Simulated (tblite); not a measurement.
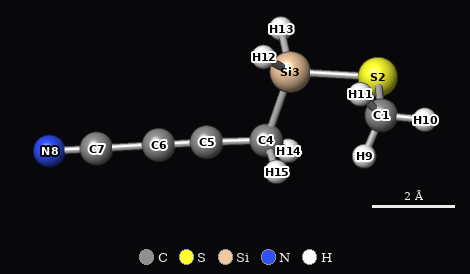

**Figure 1.** The starting structure (ball-and-stick view, seen at a tilt; atoms are numbered from 1 in the order of the input). Bond lengths as drawn: C–C 1.19 to 1.55 Å, C–H 1.09 to 1.10 Å, C–N 1.17 Å, C–S 1.80 Å, C–Si 1.87 Å, H–Si 1.47 to 1.49 Å and S–Si 2.17 Å.

**Run report: C$_{5}$H$_{7}$NSSi, geometry relaxation**

C$_{5}$H$_{7}$NSSi, SMILES CS[SiH2]CC#CC#N, computed with GFN2-xTB geometry optimisation, gas phase (tblite 0.8.0).

The input:
```
{"job": {"xc": "GFN2-xTB", "basis": "xTB", "kind": "relax"}, "charge": 0, "multiplicity": 1}
C     -3.171100     0.180400    -0.419600
S     -2.279900    -1.215300    -1.115900
Si    -0.375800    -1.154800    -0.074200
C      0.637600     0.255000    -0.778300
C      1.950600     0.413000    -0.116400
C      3.021700     0.563400     0.390300
C      4.409200     0.761700     1.052500
N      5.451000     0.909400     1.560900
H     -2.652600     1.118100    -0.626100
H     -4.174900     0.230300    -0.873900
H     -3.309200     0.069400     0.660100
H     -0.670300    -0.942700     1.367100
H      0.293700    -2.454100    -0.255900
H      0.792800     0.082000    -1.845700
H      0.072800     1.192200    -0.672100
```

The first line tells a small driver script what to run in tblite; the rest is the geometry in Å.

Launch command:
```bash
OMP_NUM_THREADS=1 python <driver script> task.json out
```

What the program printed:
```
step      E/eV     max force
  0    -600.17562    5.701
  1    -600.29265    7.734
  2    -600.68822    2.449
  3    -600.63866    6.074
  4    -600.81703    1.346
  5    -600.84353    0.566
  6    -600.86690    0.599
  7    -600.88495    0.394
  8    -600.89088    0.237
  9    -600.89781    0.174
 10    -600.90042    0.142
 11    -600.90238    0.093
 12    -600.90364    0.100
 13    -600.90474    0.094
 14    -600.90559    0.085
 15    -600.90634    0.069
 16    -600.90698    0.069
 17    -600.90747    0.060
 18    -600.90780    0.045
 19    -600.90811    0.044
 20    -600.90853    0.078
 21    -600.90906    0.099
 22    -600.90949    0.077
 23    -600.90971    0.032
 24    -600.90971    0.032
 25    -600.90978    0.045
 26    -600.91005    0.063
 27    -600.91021    0.050
 28    -600.91040    0.075
 29    -600.91051    0.152
 30    -600.91070    0.051
 31    -600.91088    0.071
 32    -600.91122    0.100
 33    -600.91140    0.065
 34    -600.91158    0.036
 35    -600.91174    0.052
 36    -600.91195    0.078
 37    -600.91218    0.064
 38    -600.91241    0.040
 39    -600.91265    0.044
 40    -600.91295    0.086
 41    -600.91331    0.095
 42    -600.91367    0.062
 43    -600.91396    0.042
 44    -600.91423    0.059
 45    -600.91447    0.067
 46    -600.91467    0.050
 47    -600.91480    0.027
 48    -600.91489    0.025
 49    -600.91494    0.028
 50    -600.91500    0.021
 51    -600.91506    0.021
 52    -600.91510    0.015
 53    -600.91513    0.016
 54    -600.91515    0.015
 55    -600.91518    0.022
 56    -600.91524    0.025
 57    -600.91531    0.031
 58    -600.91538    0.028
 59    -600.91544    0.017
 60    -600.91548    0.023
 61    -600.91554    0.029
 62    -600.91561    0.033
 63    -600.91565    0.021
 64    -600.91569    0.017
 65    -600.91572    0.021
 66    -600.91575    0.025
 67    -600.91579    0.029
 68    -600.91582    0.022
 69    -600.91585    0.016
 70    -600.91587    0.018
 71    -600.91589    0.023
 72    -600.91592    0.024
 73    -600.91594    0.016
 74    -600.91596    0.012
 75    -600.91598    0.016
 76    -600.91601    0.022
 77    -600.91605    0.025
 78    -600.91610    0.019
 79    -600.91613    0.015
 80    -600.91615    0.010
 81    -600.91617    0.012
 82    -600.91619    0.012
 83    -600.91621    0.016
 84    -600.91624    0.019
 85    -600.91627    0.019
 86    -600.91631    0.017
 87    -600.91635    0.020
 88    -600.91640    0.026
 89    -600.91643    0.062
 90    -600.91649    0.029
 91    -600.91654    0.039
 92    -600.91662    0.030
 93    -600.91666    0.063
 94    -600.91672    0.034
 95    -600.91679    0.021
 96    -600.91684    0.017
 97    -600.91688    0.019
 98    -600.91692    0.020
 99    -600.91694    0.011
100    -600.91695    0.010
101    -600.91698    0.023
102    -600.91701    0.030
103    -600.91705    0.027
104    -600.91708    0.012
105    -600.91709    0.011
106    -600.91710    0.011
107    -600.91711    0.006
108    -600.91712    0.005
109    -600.91712    0.007
110    -600.91713    0.009
111    -600.91714    0.008
112    -600.91714    0.006
113    -600.91715    0.004
114    -600.91715    0.005
115    -600.91715    0.006
116    -600.91715    0.005
117    -600.91716    0.005
118    -600.91716    0.004
```

Trajectory as extended XYZ (Å, eV, eV/Å), 12 frames, from step=0 to step=118:
```
15
Properties=species:S:1:pos:R:3:forces:R:3 step=0 energy=-600.17562
C    -3.1711    0.1804   -0.4196   -0.6580   0.6720   0.3450
S    -2.2799   -1.2153   -1.1159    0.3530  -0.4230  -0.1230
Si   -0.3758   -1.1548   -0.0742   -0.5150  -0.8730   0.7900
C     0.6376    0.2550   -0.7783    1.3150   0.7560   0.3890
C     1.9506    0.4130   -0.1164   -1.8490  -0.1550  -1.0160
C     3.0217    0.5634    0.3903    5.1030   0.7260   2.4350
C     4.4092    0.7617    1.0525   -1.6320  -0.2710  -0.6910
N     5.4510    0.9094    1.5609   -2.9720  -0.4110  -1.4710
H    -2.6526    1.1181   -0.6261   -0.0340  -0.1320  -0.0030
H    -4.1749    0.2303   -0.8739    0.5310  -0.1670   0.0440
H    -3.3092    0.0694    0.6601    0.1530  -0.0710  -0.1830
H    -0.6703   -0.9427    1.3671    0.0590   0.0170  -0.3990
H     0.2937   -2.4541   -0.2559   -0.2530   0.2950  -0.0880
H     0.7928    0.0820   -1.8457    0.1430   0.0890  -0.0030
H     0.0728    1.1922   -0.6721    0.2560  -0.0500  -0.0260
15
Properties=species:S:1:pos:R:3:forces:R:3 step=10 energy=-600.90042
C    -3.1684    0.1940   -0.4055    0.0650  -0.0390  -0.0100
S    -2.2418   -1.2204   -1.1015   -0.0090  -0.0080  -0.0180
Si   -0.3719   -1.1648   -0.0343   -0.0370   0.0090   0.0130
C     0.6936    0.2667   -0.7441    0.0820   0.1090  -0.0340
C     1.9706    0.4319   -0.1239   -0.0780  -0.1040   0.0570
C     3.0484    0.5656    0.4073   -0.0310  -0.0170   0.0020
C     4.2635    0.7369    0.9903    0.1250   0.0200   0.0560
N     5.2928    0.8868    1.4829   -0.0850  -0.0170  -0.0360
H    -2.6495    1.1204   -0.6246    0.0310   0.0290   0.0100
H    -4.1404    0.2016   -0.8881    0.0380  -0.0560  -0.0130
H    -3.2902    0.0614    0.6640    0.0240  -0.0020   0.0240
H    -0.6777   -0.9262    1.3688    0.0070   0.0460   0.0860
H     0.2598   -2.4470   -0.2839   -0.0240  -0.0300  -0.0410
H     0.8577    0.0925   -1.8107   -0.0530  -0.0050  -0.0620
H     0.1490    1.2086   -0.6440   -0.0550   0.0630  -0.0350
15
Properties=species:S:1:pos:R:3:forces:R:3 step=21 energy=-600.90906
C    -3.1448    0.1837   -0.4053   -0.0090   0.0170   0.0080
S    -2.2308   -1.2308   -1.1021   -0.0450  -0.0310  -0.0330
Si   -0.3788   -1.1510   -0.0249    0.0860   0.0480  -0.0120
C     0.6809    0.2838   -0.7505   -0.0190   0.0080  -0.0180
C     1.9541    0.4226   -0.1180    0.0240   0.0030   0.0140
C     3.0314    0.5471    0.4182   -0.0080  -0.0050   0.0030
C     4.2506    0.7217    0.9968   -0.0660  -0.0100  -0.0310
N     5.2821    0.8830    1.4789    0.0080  -0.0130   0.0160
H    -2.6285    1.1131   -0.6242    0.0070  -0.0140  -0.0080
H    -4.1170    0.1828   -0.8875    0.0090   0.0100   0.0210
H    -3.2613    0.0527    0.6660    0.0030   0.0010  -0.0090
H    -0.6602   -0.8972    1.3831   -0.0100   0.0120   0.0270
H     0.2373   -2.4358   -0.2988    0.0250  -0.0210   0.0070
H     0.8362    0.0986   -1.8181    0.0000   0.0040   0.0050
H     0.1444    1.2338   -0.6610   -0.0060  -0.0110   0.0070
15
Properties=species:S:1:pos:R:3:forces:R:3 step=32 energy=-600.91122
C    -3.1383    0.1815   -0.4030    0.0120  -0.0130  -0.0020
S    -2.2337   -1.2433   -1.0955   -0.0080  -0.0170  -0.0030
Si   -0.3711   -1.1495   -0.0286    0.0030   0.0090  -0.0030
C     0.6745    0.2902   -0.7607    0.0250   0.0080   0.0140
C     1.9457    0.4247   -0.1214   -0.0780   0.0170  -0.0600
C     3.0211    0.5466    0.4166    0.0480   0.0010   0.0290
C     4.2387    0.7135    0.9988   -0.0500  -0.0160  -0.0140
N     5.2692    0.8648    1.4857    0.0380  -0.0030   0.0260
H    -2.6163    1.1047   -0.6308    0.0130   0.0070  -0.0020
H    -4.1134    0.1865   -0.8775   -0.0040  -0.0070  -0.0080
H    -3.2510    0.0562    0.6687    0.0130   0.0040   0.0180
H    -0.6595   -0.8865    1.3790    0.0110   0.0050  -0.0120
H     0.2597   -2.4327   -0.2862   -0.0050   0.0160   0.0030
H     0.8353    0.1139   -1.8289   -0.0170  -0.0060   0.0140
H     0.1348    1.2373   -0.6635   -0.0020  -0.0060   0.0000
15
Properties=species:S:1:pos:R:3:forces:R:3 step=42 energy=-600.91367
C    -3.1172    0.1718   -0.3980    0.0030  -0.0030   0.0030
S    -2.2360   -1.2755   -1.0723    0.0050  -0.0100  -0.0150
Si   -0.3602   -1.1411   -0.0357   -0.0040  -0.0040   0.0260
C     0.6592    0.3106   -0.7788    0.0230  -0.0030   0.0140
C     1.9329    0.4505   -0.1445   -0.0540  -0.0060  -0.0270
C     3.0022    0.5481    0.4121    0.0090   0.0120  -0.0090
C     4.2162    0.6912    1.0091   -0.0570  -0.0210  -0.0130
N     5.2417    0.8132    1.5149    0.0170   0.0030   0.0090
H    -2.5868    1.0839   -0.6477    0.0150   0.0220  -0.0210
H    -4.0979    0.1807   -0.8593   -0.0190  -0.0100  -0.0250
H    -3.2186    0.0709    0.6769    0.0120  -0.0120   0.0400
H    -0.6488   -0.8624    1.3670    0.0120   0.0080   0.0350
H     0.2951   -2.4150   -0.2699   -0.0060  -0.0040  -0.0190
H     0.8079    0.1318   -1.8482    0.0110   0.0280   0.0170
H     0.1058    1.2490   -0.6729    0.0330  -0.0020  -0.0160
15
Properties=species:S:1:pos:R:3:forces:R:3 step=53 energy=-600.91513
C    -3.1032    0.1655   -0.3966   -0.0070   0.0070   0.0020
S    -2.2310   -1.2928   -1.0581    0.0000   0.0020   0.0050
Si   -0.3549   -1.1332   -0.0281    0.0010  -0.0020  -0.0040
C     0.6465    0.3230   -0.7886    0.0010  -0.0020   0.0040
C     1.9194    0.4600   -0.1569    0.0140   0.0050   0.0060
C     2.9872    0.5504    0.4034   -0.0010   0.0000  -0.0020
C     4.1956    0.6746    1.0136    0.0060  -0.0040   0.0070
N     5.2169    0.7797    1.5322   -0.0050   0.0000  -0.0020
H    -2.5719    1.0730   -0.6644   -0.0050   0.0000  -0.0110
H    -4.0879    0.1700   -0.8509   -0.0050  -0.0020   0.0020
H    -3.1924    0.0780    0.6816   -0.0040   0.0030   0.0000
H    -0.6279   -0.8474    1.3779    0.0090  -0.0050   0.0000
H     0.3066   -2.4020   -0.2726    0.0060  -0.0030  -0.0010
H     0.7950    0.1459   -1.8578   -0.0090   0.0040   0.0030
H     0.0976    1.2632   -0.6820   -0.0010  -0.0030  -0.0080
15
Properties=species:S:1:pos:R:3:forces:R:3 step=64 energy=-600.91569
C    -3.1081    0.1673   -0.3991    0.0020   0.0070   0.0030
S    -2.2305   -1.2978   -1.0411   -0.0080   0.0080   0.0130
Si   -0.3460   -1.1329   -0.0258    0.0000   0.0030  -0.0030
C     0.6439    0.3288   -0.7912    0.0020  -0.0020   0.0000
C     1.9182    0.4672   -0.1623    0.0010  -0.0040   0.0020
C     2.9852    0.5493    0.4007    0.0030   0.0030   0.0040
C     4.1905    0.6659    1.0186    0.0050   0.0020   0.0010
N     5.2083    0.7644    1.5452   -0.0040  -0.0010  -0.0030
H    -2.5867    1.0735   -0.6898    0.0040  -0.0020  -0.0090
H    -4.0974    0.1571   -0.8440    0.0070  -0.0140   0.0020
H    -3.1873    0.1009    0.6814    0.0020  -0.0020  -0.0010
H    -0.5943   -0.8564    1.3868   -0.0090   0.0000  -0.0060
H     0.3190   -2.3984   -0.2810   -0.0050   0.0050  -0.0070
H     0.7879    0.1513   -1.8607    0.0010   0.0030  -0.0010
H     0.0927    1.2676   -0.6849   -0.0010  -0.0050   0.0040
15
Properties=species:S:1:pos:R:3:forces:R:3 step=75 energy=-600.91598
C    -3.1087    0.1679   -0.3991   -0.0020  -0.0010  -0.0040
S    -2.2344   -1.3060   -1.0248   -0.0040   0.0100   0.0030
Si   -0.3427   -1.1319   -0.0267    0.0000  -0.0030   0.0020
C     0.6442    0.3316   -0.7923   -0.0020   0.0000   0.0020
C     1.9189    0.4681   -0.1631   -0.0140   0.0030  -0.0080
C     2.9849    0.5514    0.4017    0.0010  -0.0040   0.0040
C     4.1891    0.6626    1.0226   -0.0060   0.0010  -0.0070
N     5.2059    0.7556    1.5517    0.0100   0.0020   0.0050
H    -2.5946    1.0708   -0.7122    0.0050  -0.0060  -0.0090
H    -4.1010    0.1423   -0.8357   -0.0090   0.0040   0.0060
H    -3.1788    0.1219    0.6831    0.0080  -0.0060  -0.0030
H    -0.5862   -0.8585    1.3873    0.0010  -0.0010  -0.0050
H     0.3218   -2.3947   -0.2948    0.0000   0.0000   0.0030
H     0.7858    0.1582   -1.8628    0.0070  -0.0020   0.0040
H     0.0913    1.2687   -0.6822    0.0050   0.0040   0.0070
15
Properties=species:S:1:pos:R:3:forces:R:3 step=85 energy=-600.91627
C    -3.1091    0.1675   -0.4025   -0.0040   0.0010  -0.0020
S    -2.2418   -1.3152   -1.0163    0.0030   0.0130  -0.0010
Si   -0.3443   -1.1322   -0.0301    0.0030  -0.0050   0.0030
C     0.6432    0.3347   -0.7892   -0.0030  -0.0010   0.0020
C     1.9176    0.4680   -0.1586   -0.0100  -0.0020  -0.0040
C     2.9844    0.5500    0.4049    0.0000  -0.0040   0.0030
C     4.1891    0.6604    1.0249   -0.0050   0.0020  -0.0040
N     5.2063    0.7534    1.5534    0.0100   0.0010   0.0040
H    -2.6031    1.0637   -0.7470    0.0000  -0.0010   0.0090
H    -4.1113    0.1335   -0.8154   -0.0020  -0.0100  -0.0060
H    -3.1565    0.1415    0.6816    0.0160   0.0090  -0.0040
H    -0.5802   -0.8628    1.3859   -0.0040  -0.0010  -0.0020
H     0.3210   -2.3928   -0.3053    0.0030  -0.0050   0.0020
H     0.7880    0.1661   -1.8600   -0.0040   0.0030   0.0020
H     0.0923    1.2723   -0.6736   -0.0020   0.0000  -0.0030
15
Properties=species:S:1:pos:R:3:forces:R:3 step=96 energy=-600.91684
C    -3.1025    0.1720   -0.4104   -0.0070   0.0130   0.0050
S    -2.2413   -1.3143   -1.0220    0.0110  -0.0080  -0.0020
Si   -0.3448   -1.1393   -0.0327   -0.0050  -0.0010   0.0000
C     0.6383    0.3364   -0.7802   -0.0110  -0.0050  -0.0010
C     1.9121    0.4662   -0.1485    0.0160   0.0010   0.0040
C     2.9796    0.5397    0.4150   -0.0050   0.0100  -0.0080
C     4.1880    0.6578    1.0263    0.0050   0.0030   0.0040
N     5.2093    0.7608    1.5452   -0.0030  -0.0050   0.0000
H    -2.6254    1.0653   -0.8013   -0.0060  -0.0050   0.0000
H    -4.1213    0.1104   -0.7780    0.0080   0.0050   0.0050
H    -3.1000    0.1782    0.6752    0.0010  -0.0010  -0.0100
H    -0.5860   -0.8770    1.3840   -0.0010  -0.0020  -0.0010
H     0.3210   -2.3993   -0.3104    0.0020   0.0040  -0.0020
H     0.7838    0.1798   -1.8528   -0.0050  -0.0070   0.0010
H     0.0845    1.2714   -0.6565   -0.0010  -0.0020   0.0060
15
Properties=species:S:1:pos:R:3:forces:R:3 step=107 energy=-600.91711
C    -3.0967    0.1752   -0.4165    0.0000   0.0020   0.0010
S    -2.2409   -1.3182   -1.0203    0.0020  -0.0010   0.0020
Si   -0.3442   -1.1438   -0.0317    0.0010  -0.0010   0.0010
C     0.6329    0.3375   -0.7743    0.0000   0.0020   0.0010
C     1.9094    0.4680   -0.1478   -0.0020   0.0000   0.0010
C     2.9768    0.5457    0.4153    0.0030   0.0010  -0.0030
C     4.1852    0.6568    1.0280    0.0050   0.0020   0.0000
N     5.2064    0.7508    1.5489   -0.0060  -0.0010  -0.0020
H    -2.6413    1.0625   -0.8447    0.0000  -0.0030   0.0000
H    -4.1263    0.0961   -0.7486    0.0030   0.0020   0.0000
H    -3.0589    0.2076    0.6678   -0.0010   0.0010  -0.0040
H    -0.5843   -0.8876    1.3862   -0.0020  -0.0050   0.0000
H     0.3279   -2.3982   -0.3190   -0.0030  -0.0020   0.0020
H     0.7722    0.1853   -1.8483    0.0010   0.0030   0.0000
H     0.0773    1.2703   -0.6421   -0.0020   0.0020  -0.0020
15
Properties=species:S:1:pos:R:3:forces:R:3 step=118 energy=-600.91716
C    -3.0947    0.1762   -0.4182    0.0000   0.0000  -0.0010
S    -2.2409   -1.3198   -1.0187   -0.0010   0.0000   0.0000
Si   -0.3439   -1.1455   -0.0312    0.0010   0.0000   0.0010
C     0.6311    0.3386   -0.7721    0.0000   0.0000   0.0000
C     1.9082    0.4702   -0.1468    0.0000  -0.0020   0.0020
C     2.9775    0.5482    0.4124   -0.0020  -0.0010   0.0000
C     4.1854    0.6571    1.0268   -0.0030   0.0010  -0.0020
N     5.2053    0.7487    1.5504    0.0040   0.0010   0.0000
H    -2.6429    1.0611   -0.8549    0.0010   0.0000  -0.0010
H    -4.1263    0.0941   -0.7432    0.0020   0.0020   0.0000
H    -3.0499    0.2155    0.6655   -0.0010   0.0000  -0.0010
H    -0.5850   -0.8947    1.3874    0.0000   0.0010   0.0020
H     0.3273   -2.3999   -0.3196    0.0010  -0.0020  -0.0020
H     0.7704    0.1880   -1.8463   -0.0010   0.0010   0.0000
H     0.0741    1.2704   -0.6387   -0.0010  -0.0010   0.0010
```

Key numbers:

| quantity | value |
| --- | --- |
| outcome | converged |
| total energy | −600.9172 eV |
| hardware | 1 CPU thread, shared host |
| wall time | 1.6 s |
| peak memory | 0.96 GiB |

Hardware: one thread of Intel Xeon Platinum 8259CL. The machine was shared with other jobs.
